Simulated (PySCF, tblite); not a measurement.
# C4H4O: changes of charge

What do calculations give for the changes of charge of C4H4O (`C=CC=C=O`)?

Computed with tblite 0.8.0 and PySCF 2.14.0 and routines of our own; the level stands in each step. Atoms count from 0.

## 1. The system as given

9 atoms, charge 0, multiplicity 1; geometry from: start built from the parent or by distance geometry.

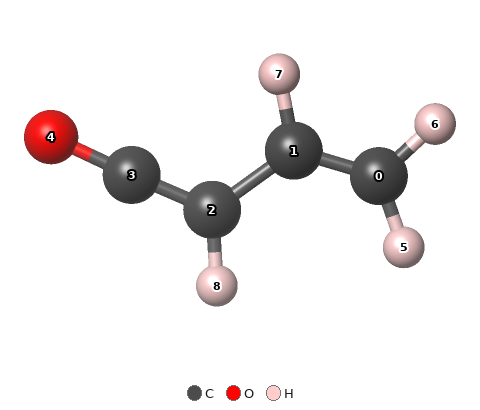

The starting geometry (carbon dark grey, oxygen red, hydrogen pink).

## 2. Geometry optimisation with GFN2-xTB

The job: settings as JSON, then the geometry in Å.

```
{"job": {"kind": "relax", "xc": "GFN2-xTB", "basis": "xTB"}, "charge": 0, "multiplicity": 1}
C     -1.485700     0.427100    -0.459900
C     -0.420400     0.225500     0.220200
C      0.824300    -0.370800    -0.245500
C      1.806700    -0.501700     0.541000
O      2.765300    -0.666500     1.376400
H     -1.622300     0.190400    -1.516700
H     -2.375100     0.889200     0.014000
H     -0.435600     0.521600     1.303900
H      0.969800    -0.702900    -1.283800
```

Run with:

```bash
OMP_NUM_THREADS=1 python redox_run.py task.json out
```

One launch serves the whole session: the jobs run in the order shown.

Log:

```text
step      E/eV     max force
  0    -396.42778   10.331
  1    -395.23082   28.349
  2    -396.95638    4.734
  3    -397.08388    2.169
  4    -397.14729    0.455
  5    -397.15164    0.316
  6    -397.15616    0.218
  7    -397.15875    0.179
  8    -397.16095    0.153
  9    -397.16333    0.167
 10    -397.16528    0.159
 11    -397.16693    0.147
 12    -397.16872    0.158
 13    -397.17099    0.213
 14    -397.17331    0.183
 15    -397.17484    0.103
 16    -397.17542    0.060
 17    -397.17572    0.064
 18    -397.17618    0.083
 19    -397.17674    0.092
 20    -397.17726    0.070
 21    -397.17767    0.070
 22    -397.17808    0.078
 23    -397.17863    0.081
 24    -397.17924    0.082
 25    -397.17965    0.063
 26    -397.17984    0.040
 27    -397.17993    0.024
 28    -397.17997    0.017
 29    -397.17999    0.008
```

Relaxation path: (the energy doesn't fall at every step)

| step | energy from step 0 (eV) | largest force (eV/Å) |
| --- | --- | --- |
| 0 | 0.0000 | 10.3314 |
| 1 | 1.1970 | 28.3493 |
| 2 | -0.5286 | 4.7338 |
| 3 | -0.6561 | 2.1687 |
| 4 | -0.7195 | 0.4553 |
| 5 | -0.7239 | 0.3158 |
| 6 | -0.7284 | 0.2178 |
| 7 | -0.7310 | 0.1785 |
| 8 | -0.7332 | 0.1534 |
| 9 | -0.7355 | 0.1674 |
| 10 | -0.7375 | 0.1591 |
| 11 | -0.7391 | 0.1468 |
| 12 | -0.7409 | 0.1584 |
| 13 | -0.7432 | 0.2128 |
| 14 | -0.7455 | 0.1829 |
| 15 | -0.7471 | 0.1031 |
| 16 | -0.7476 | 0.0601 |
| 17 | -0.7479 | 0.0638 |
| 18 | -0.7484 | 0.0829 |
| 19 | -0.7490 | 0.0917 |
| 20 | -0.7495 | 0.0698 |
| 21 | -0.7499 | 0.0697 |
| 22 | -0.7503 | 0.0781 |
| 23 | -0.7509 | 0.0813 |
| 24 | -0.7515 | 0.0817 |
| 25 | -0.7519 | 0.0631 |
| 26 | -0.7521 | 0.0398 |
| 27 | -0.7522 | 0.0235 |
| 28 | -0.7522 | 0.0166 |
| 29 | -0.7522 | 0.0083 |

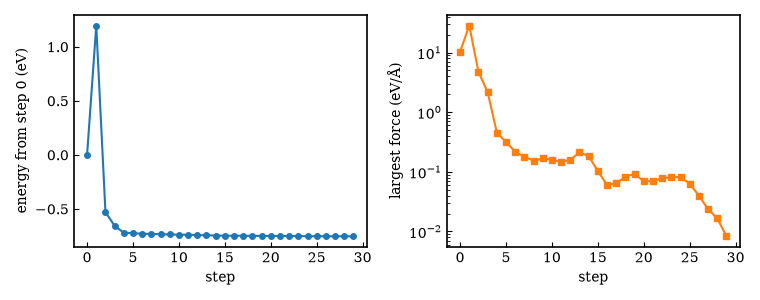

Energy and largest force along the relaxation.

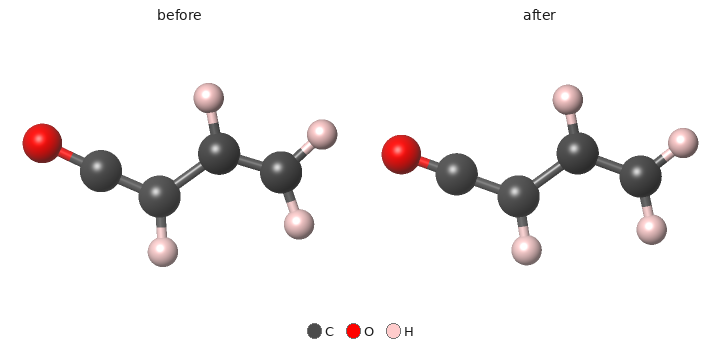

Before and after, at one scale.

Distances of close pairs at the start and the end, largest changes first:

| bond | before (Å) | after (Å) | change (Å) |
| --- | --- | --- | --- |
| C3–O4 | 1.282 | 1.162 | -0.120 |
| C0–C1 | 1.280 | 1.328 | +0.048 |
| C1–H7 | 1.124 | 1.081 | -0.042 |
| C2–C3 | 1.265 | 1.300 | +0.035 |
| C0–H6 | 1.109 | 1.075 | -0.034 |
| C2–H8 | 1.100 | 1.079 | -0.021 |
| C0–H5 | 1.092 | 1.077 | -0.015 |
| C1–C2 | 1.457 | 1.451 | -0.006 |

The next job starts from the end point, and lists it.

## 3. Harmonic vibrations with GFN2-xTB

The job: settings as JSON, then the geometry in Å.

```
{"job": {"kind": "ir", "xc": "GFN2-xTB", "basis": "xTB"}, "charge": 0, "multiplicity": 1}
C     -1.497755     0.430249    -0.477593
C     -0.432804     0.245944     0.293307
C      0.806532    -0.342159    -0.178672
C      1.854819    -0.531949     0.566564
O      2.792226    -0.700681     1.232541
H     -1.504570     0.148513    -1.516951
H     -2.399148     0.870123    -0.090632
H     -0.450690     0.535284     1.334762
H      0.858513    -0.643336    -1.213684
```

Log:

```text
mode    cm-1     km/mol
  1     123.1      0.75
  2     145.8      2.28
  3     399.1      1.15
  4     431.9     28.45
  5     581.6     12.69
  6     582.2     13.51
  7     687.0     14.94
  8     858.1     12.72
  9     921.3      2.40
 10    1005.4     21.17
 11    1064.6     34.52
 12    1158.5     14.06
 13    1272.4      4.54
 14    1366.0      0.76
 15    1423.9      8.16
 16    1669.2     69.74
 17    2268.7   1495.91
 18    3066.2     16.92
 19    3078.0     10.27
 20    3109.8     20.27
 21    3143.9     37.73
ZPE 169.610  H(298)-E 186.400  G(298)-E 95.770 kJ/mol  S 303.98 J/(mol K)
```

The strongest bands and the atoms that carry them (share of the mass-weighted mode):

| cm⁻¹ | km/mol | atoms |
| --- | --- | --- |
| 432 | 28.4 | C3 71 %, C2 14 %, O4 14 % |
| 1005 | 21.2 | H7 57 %, H5 34 % |
| 1065 | 34.5 | H8 54 %, C2 18 % |
| 1669 | 69.7 | C1 50 %, C0 41 % |
| 2269 | 1495.9 | C3 70 %, O4 21 % |
| 3066 | 16.9 | H7 57 %, H8 36 % |
| 3110 | 20.3 | H5 73 %, H6 21 % |
| 3144 | 37.7 | H6 71 %, H5 18 % |

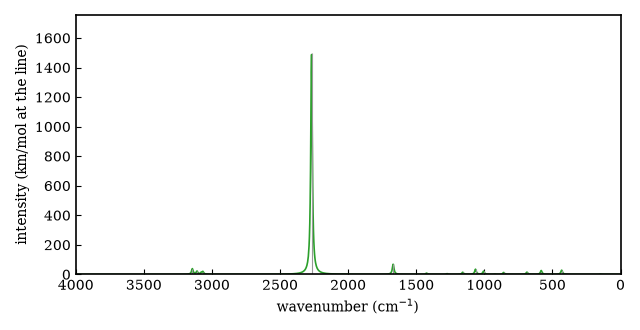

The infrared spectrum from these modes, unscaled. Lines are broadened to a width of 14 cm⁻¹ (Lorentzian).

## 4. Relaxing the molecule at PBE0-D3(BJ)/ma-def2-SVP

Settings changed since step 3:

```diff
@@ -1,2 +1,2 @@
-{"job": {"kind": "ir", "xc": "GFN2-xTB", "basis": "xTB"}, "charge": 0, "multiplicity": 1}
+{"job": {"xc": "PBE0", "basis": "ma-def2-SVP", "d3": "d3bj", "grid": 1, "kind": "geom"}, "charge": 0, "multiplicity": 1}
 C     -1.497755     0.430249    -0.477593
```

Log:

```text
step   0  E = -229.57191726  max force = 0.026300
step   1  E = -229.57381191  max force = 0.002247
step   2  E = -229.57384343  max force = 0.000412
step   3  E = -229.57384581  max force = 0.000985
step   4  E = -229.57384810  max force = 0.000315
optimisation converged
```

Run time: 24 s. Hardware: 1 thread of Arm Neoverse N1, shared host; peak memory 0.42 GiB.

The steps of the relaxation:

| step | energy from step 0 (eV) | largest force component (eV/Å) |
| --- | --- | --- |
| 0 | 0.0000 | 1.3524 |
| 1 | -0.0516 | 0.1155 |
| 2 | -0.0524 | 0.0212 |
| 3 | -0.0525 | 0.0507 |
| 4 | -0.0525 | 0.0162 |

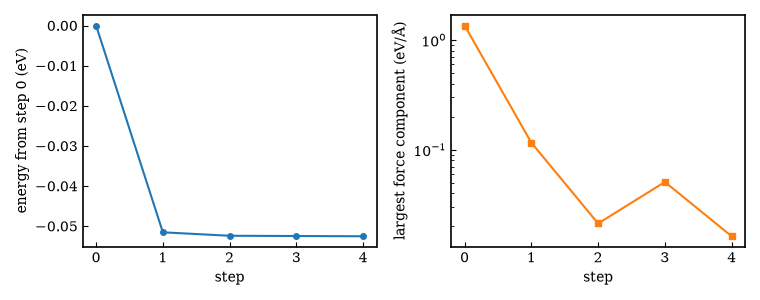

Energy and largest force along the relaxation.

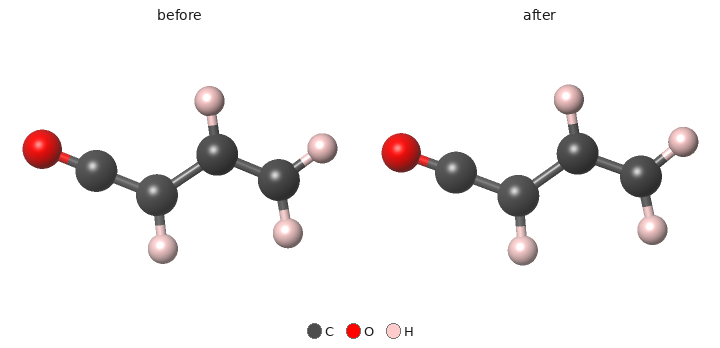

Before and after, at one scale.

Distances of close pairs at the start and the end, largest changes first:

| bond | before (Å) | after (Å) | change (Å) |
| --- | --- | --- | --- |
| C2–C3 | 1.300 | 1.325 | +0.025 |
| C0–H5 | 1.077 | 1.093 | +0.017 |
| C0–H6 | 1.075 | 1.091 | +0.016 |
| C2–H8 | 1.079 | 1.095 | +0.015 |
| C1–H7 | 1.081 | 1.095 | +0.014 |
| C0–C1 | 1.328 | 1.341 | +0.014 |
| C1–C2 | 1.451 | 1.455 | +0.004 |
| C3–O4 | 1.162 | 1.160 | -0.002 |

The next job starts from the end point, and lists it.

| at the end point | value |
| --- | --- |
| point group (found at 0.08 Å tolerance) | Cs |
| rotational constants (GHz, main isotopes) | 40.890, 2.364, 2.235 |
| dipole moment (D) | 0.98 |

## 5. Harmonic vibrations (C4H4O): PBE0-D3(BJ)/ma-def2-SVP

The job: settings as JSON, then the geometry in Å.

```
{"job": {"xc": "PBE0", "basis": "ma-def2-SVP", "d3": "d3bj", "grid": 2, "kind": "hessian"}, "charge": 0, "multiplicity": 1}
C     -1.531242     0.450967    -0.433232
C     -0.425947     0.241913     0.297527
C      0.802001    -0.349565    -0.211517
C      1.886845    -0.549762     0.522053
O      2.842177    -0.729872     1.154419
H     -1.581406     0.181555    -1.491789
H     -2.419601     0.900404     0.013614
H     -0.425832     0.529311     1.354370
H      0.883953    -0.663933    -1.256814
```

Log:

```text
coarse grid: 7912 points
cycle   1  E = -229.4443450653  dE =  7.156e-01  |g| = 6.357e-01  |ddm| = 3.905e+00
cycle   2  E = -229.2148808814  dE =  2.295e-01  |g| = 1.274e+00  |ddm| = 1.655e+00
cycle   3  E = -229.5254474483  dE = -3.106e-01  |g| = 1.697e-01  |ddm| = 1.049e+00
cycle   4  E = -229.5321342356  dE = -6.687e-03  |g| = 6.104e-02  |ddm| = 2.281e-01
cycle   5  E = -229.5330392038  dE = -9.050e-04  |g| = 1.388e-02  |ddm| = 7.613e-02
cycle   6  E = -229.5330929139  dE = -5.371e-05  |g| = 3.867e-03  |ddm| = 2.524e-02
cycle   7  E = -229.5330960496  dE = -3.136e-06  |g| = 1.849e-03  |ddm| = 5.882e-03
final grid: 77528 points
cycle   8  E = -229.5738369629  dE =  3.652e-06  |g| = 1.133e-02  |ddm| = 4.421e-02
cycle   9  E = -229.5737350918  dE =  1.019e-04  |g| = 2.476e-02  |ddm| = 3.033e-02
cycle  10  E = -229.5738644530  dE = -1.294e-04  |g| = 1.459e-03  |ddm| = 2.042e-02
cycle  11  E = -229.5738649663  dE = -5.133e-07  |g| = 2.563e-04  |ddm| = 1.657e-03
cycle  12  E = -229.5738649817  dE = -1.537e-08  |g| = 9.052e-05  |ddm| = 3.674e-04
cycle  13  E = -229.5738649836  dE = -1.880e-09  |g| = 2.633e-05  |ddm| = 1.228e-04
cycle  14  E = -229.5738649838  dE = -1.843e-10  |g| = 7.846e-06  |ddm| = 4.336e-05
cycle  15  E = -229.5738649838  dE = -1.251e-11  |g| = 3.469e-06  |ddm| = 1.324e-05
converged SCF energy = -229.5738649838

mode    cm-1
  1     130.9
  2     164.0
  3     408.8
  4     508.9
  5     560.4
  6     634.8
  7     713.1
  8     893.7
  9     924.8
 10    1007.0
 11    1104.1
 12    1184.6
 13    1305.4
 14    1365.1
 15    1466.1
 16    1708.9
 17    2267.8
 18    3172.4
 19    3186.6
 20    3204.7
 21    3280.5
ZPE 174.611  H(298)-E 190.978  G(298)-E 101.099 kJ/mol  S 301.46 J/(mol K)
```

Run time: 3.1 min. Hardware: 1 thread of Arm Neoverse N1, shared host; peak memory 1.6 GiB.

Zero-point energy 174.61 kJ/mol (xTB gave 169.61).

## 6. Single point (C₄H₄O): wB97X-D3(BJ)/ma-def2-TZVP

Geometry: PBE0-D3(BJ)/ma-def2-SVP.

Settings changed since step 5:

```diff
@@ -1,2 +1,2 @@
-{"job": {"xc": "PBE0", "basis": "ma-def2-SVP", "d3": "d3bj", "grid": 2, "kind": "hessian"}, "charge": 0, "multiplicity": 1}
+{"job": {"kind": "sp", "xc": "wB97X", "basis": "ma-def2-TZVP", "d3": "d3bj", "grid": 2}, "charge": 0, "multiplicity": 1}
 C     -1.531242     0.450967    -0.433232
```

Log:

```text
coarse grid: 7912 points
cycle   1  E = -230.0752978338  dE =  8.931e-01  |g| = 6.888e-01  |ddm| = 2.546e+00
cycle   2  E = -230.0002039057  dE =  7.509e-02  |g| = 1.016e+00  |ddm| = 9.724e-01
cycle   3  E = -230.1761469426  dE = -1.759e-01  |g| = 8.320e-02  |ddm| = 5.137e-01
cycle   4  E = -230.1775539186  dE = -1.407e-03  |g| = 4.247e-02  |ddm| = 1.017e-01
cycle   5  E = -230.1780732198  dE = -5.193e-04  |g| = 7.444e-03  |ddm| = 5.459e-02
cycle   6  E = -230.1781093429  dE = -3.612e-05  |g| = 2.291e-03  |ddm| = 2.006e-02
cycle   7  E = -230.1781150079  dE = -5.665e-06  |g| = 1.135e-03  |ddm| = 8.428e-03
final grid: 77528 points
cycle   8  E = -230.1692094577  dE = -2.824e-05  |g| = 4.946e-03  |ddm| = 6.834e-02
cycle   9  E = -230.1692065106  dE =  2.947e-06  |g| = 6.572e-03  |ddm| = 7.061e-03
cycle  10  E = -230.1692136454  dE = -7.135e-06  |g| = 4.698e-04  |ddm| = 3.301e-03
cycle  11  E = -230.1692136884  dE = -4.300e-08  |g| = 2.289e-04  |ddm| = 6.034e-04
cycle  12  E = -230.1692137016  dE = -1.317e-08  |g| = 3.867e-05  |ddm| = 2.906e-04
cycle  13  E = -230.1692137022  dE = -6.551e-10  |g| = 2.060e-05  |ddm| = 8.059e-05
converged SCF energy = -230.1692137022
```

It took 17 s on 1 thread of Arm Neoverse N1, shared host; peak memory 0.66 GiB.

Orbitals, density, ELF and potential are computed afterwards from the orbital file.

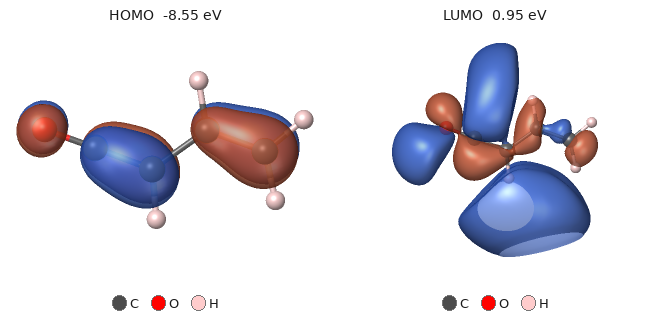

Frontier orbitals at wB97X/ma-def2-TZVP; each surface holds 70 % of the orbital's density, blue and red mark the sign. The LUMO is diffuse and is cut off by the edge of the grid.

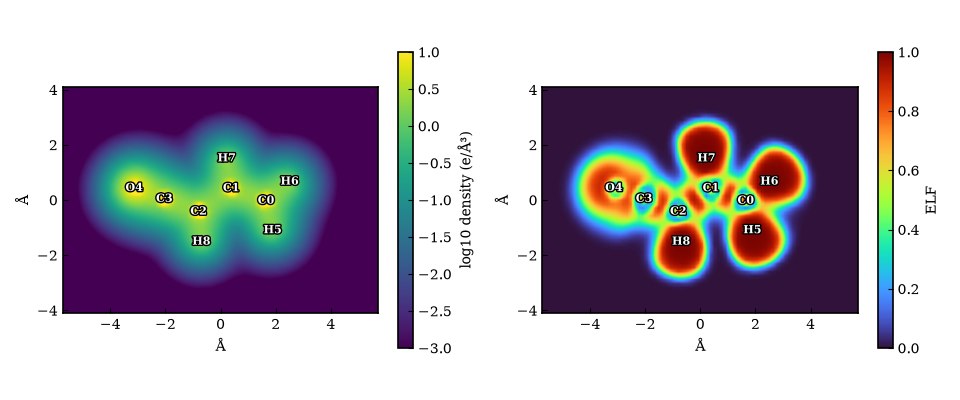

Density (left) and ELF (right) in a plane through or near 9 of the atoms.

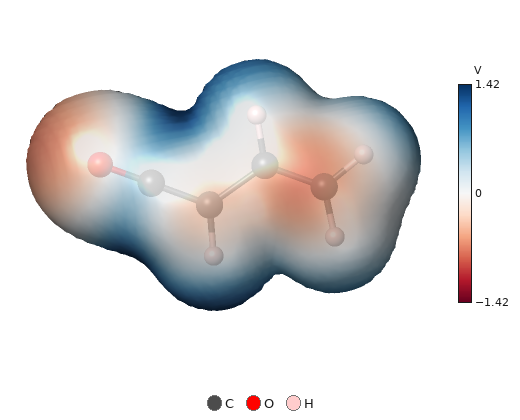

The potential that a unit positive charge feels on the 0.002 e/bohr³ surface, from -0.71 V near O4 to 1.42 V near C3.

## 7. Single point (C4H4O+ (doublet)): wB97X-D3(BJ)/ma-def2-TZVP

Geometry: PBE0-D3(BJ)/ma-def2-SVP, that of another charge or spin state.

Settings changed since step 6:

```diff
@@ -1,2 +1,2 @@
-{"job": {"kind": "sp", "xc": "wB97X", "basis": "ma-def2-TZVP", "d3": "d3bj", "grid": 2}, "charge": 0, "multiplicity": 1}
+{"job": {"kind": "sp", "xc": "wB97X", "basis": "ma-def2-TZVP", "d3": "d3bj", "grid": 2}, "charge": 1, "multiplicity": 2}
 C     -1.531242     0.450967    -0.433232
```

Log:

```text
final grid: 77528 points
cycle   1  E = -229.8476996206  dE = -2.504e-02  |g| = 1.277e-01  |ddm| = 3.016e-01
cycle   2  E = -229.8512084597  dE = -3.509e-03  |g| = 1.042e-01  |ddm| = 1.675e-01
cycle   3  E = -229.8556250504  dE = -4.417e-03  |g| = 4.092e-02  |ddm| = 7.262e-02
cycle   4  E = -229.8562574229  dE = -6.324e-04  |g| = 8.945e-03  |ddm| = 2.192e-02
cycle   5  E = -229.8564049502  dE = -1.475e-04  |g| = 5.300e-03  |ddm| = 1.416e-02
cycle   6  E = -229.8564826653  dE = -7.772e-05  |g| = 1.862e-03  |ddm| = 1.220e-02
cycle   7  E = -229.8564972459  dE = -1.458e-05  |g| = 1.047e-03  |ddm| = 6.435e-03
cycle   8  E = -229.8564990009  dE = -1.755e-06  |g| = 2.999e-04  |ddm| = 2.170e-03
cycle   9  E = -229.8564994039  dE = -4.030e-07  |g| = 1.603e-04  |ddm| = 1.112e-03
cycle  10  E = -229.8564995061  dE = -1.022e-07  |g| = 7.873e-05  |ddm| = 4.621e-04
cycle  11  E = -229.8564995413  dE = -3.522e-08  |g| = 5.548e-05  |ddm| = 2.844e-04
cycle  12  E = -229.8564995505  dE = -9.192e-09  |g| = 1.708e-05  |ddm| = 1.926e-04
converged SCF energy = -229.8564995505
```

Run time: 25 s. Hardware: 1 thread of Arm Neoverse N1, shared host; peak memory 0.75 GiB.

## 8. Optimising the geometry with GFN2-xTB

This step treats C4H4O+ (doublet), labelled `[CH2]/C=C/C#[O+]` (the label fixes atoms and charge, not where charge and spin sit).

The job: settings as JSON, then the geometry in Å.

```
{"job": {"kind": "relax", "xc": "GFN2-xTB", "basis": "xTB"}, "charge": 1, "multiplicity": 2}
C     -1.515000     0.444800    -0.438500
C     -0.436700     0.250600     0.274500
C      0.819400    -0.357200    -0.208300
C      1.884400    -0.535100     0.501500
O      2.839000    -0.733700     1.165800
H     -1.592400     0.179800    -1.500600
H     -2.419200     0.906200     0.002600
H     -0.414400     0.538300     1.359400
H      0.893000    -0.670800    -1.258000
```

Log:

```text
step      E/eV     max force
  0    -383.29641    7.410
  1    -382.29831   24.745
  2    -383.51969    3.590
  3    -383.62479    2.071
  4    -383.67460    0.645
  5    -383.67966    0.221
  6    -383.68319    0.331
  7    -383.68489    0.223
  8    -383.68597    0.099
  9    -383.68684    0.160
 10    -383.68773    0.195
 11    -383.68836    0.119
 12    -383.68891    0.080
 13    -383.68948    0.132
 14    -383.69009    0.164
 15    -383.69055    0.111
 16    -383.69084    0.048
 17    -383.69104    0.067
 18    -383.69124    0.088
 19    -383.69142    0.069
 20    -383.69156    0.049
 21    -383.69169    0.045
 22    -383.69182    0.071
 23    -383.69192    0.064
 24    -383.69199    0.033
 25    -383.69205    0.047
 26    -383.69214    0.077
 27    -383.69224    0.081
 28    -383.69233    0.055
 29    -383.69238    0.016
 30    -383.69239    0.019
 31    -383.69241    0.024
 32    -383.69242    0.017
 33    -383.69242    0.005
```

Relaxation path: (not every step is listed) (the energy doesn't fall at every step)

| step | energy from step 0 (eV) | largest force (eV/Å) |
| --- | --- | --- |
| 0 | 0.0000 | 7.4100 |
| 1 | 0.9981 | 24.7452 |
| 2 | -0.2233 | 3.5896 |
| 3 | -0.3284 | 2.0707 |
| 4 | -0.3782 | 0.6450 |
| 5 | -0.3833 | 0.2212 |
| 6 | -0.3868 | 0.3312 |
| 7 | -0.3885 | 0.2233 |
| 8 | -0.3896 | 0.0992 |
| 10 | -0.3913 | 0.1954 |
| 12 | -0.3925 | 0.0800 |
| 14 | -0.3937 | 0.1639 |
| 16 | -0.3944 | 0.0484 |
| 18 | -0.3948 | 0.0881 |
| 20 | -0.3952 | 0.0486 |
| 22 | -0.3954 | 0.0708 |
| 24 | -0.3956 | 0.0332 |
| 26 | -0.3957 | 0.0766 |
| 28 | -0.3959 | 0.0549 |
| 29 | -0.3960 | 0.0161 |
| 30 | -0.3960 | 0.0191 |
| 31 | -0.3960 | 0.0243 |
| 32 | -0.3960 | 0.0166 |
| 33 | -0.3960 | 0.0051 |

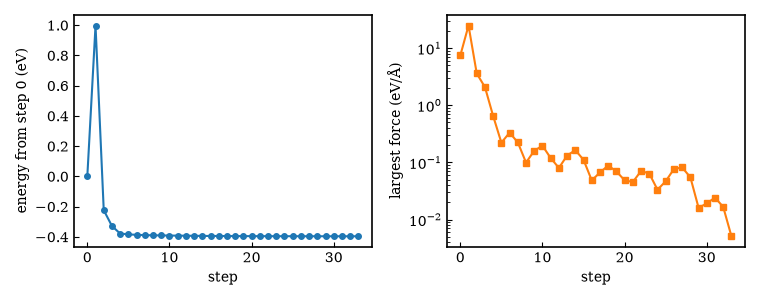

Energy and force, step by step.

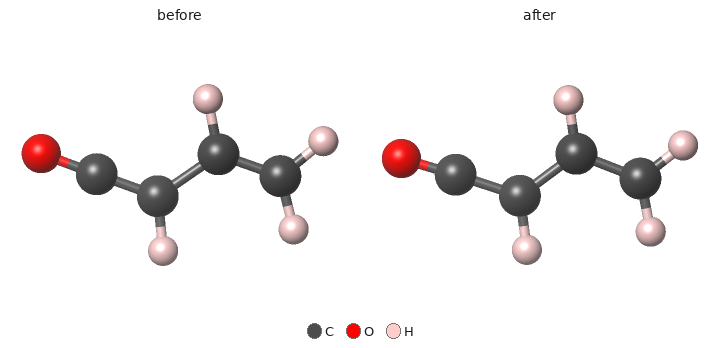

The geometry before (left) and after (right).

Distances of close pairs at the start and the end, largest changes first:

| bond | before (Å) | after (Å) | change (Å) |
| --- | --- | --- | --- |
| C1–C2 | 1.477 | 1.408 | -0.068 |
| C0–C1 | 1.307 | 1.368 | +0.061 |
| C2–C3 | 1.292 | 1.347 | +0.055 |
| C3–O4 | 1.180 | 1.128 | -0.052 |
| C1–H7 | 1.123 | 1.083 | -0.039 |
| C0–H6 | 1.107 | 1.080 | -0.027 |
| C0–H5 | 1.097 | 1.081 | -0.017 |
| C2–H8 | 1.098 | 1.089 | -0.009 |

The next job starts from the end point, and lists it.

(Part 1 of 3 ends here.)
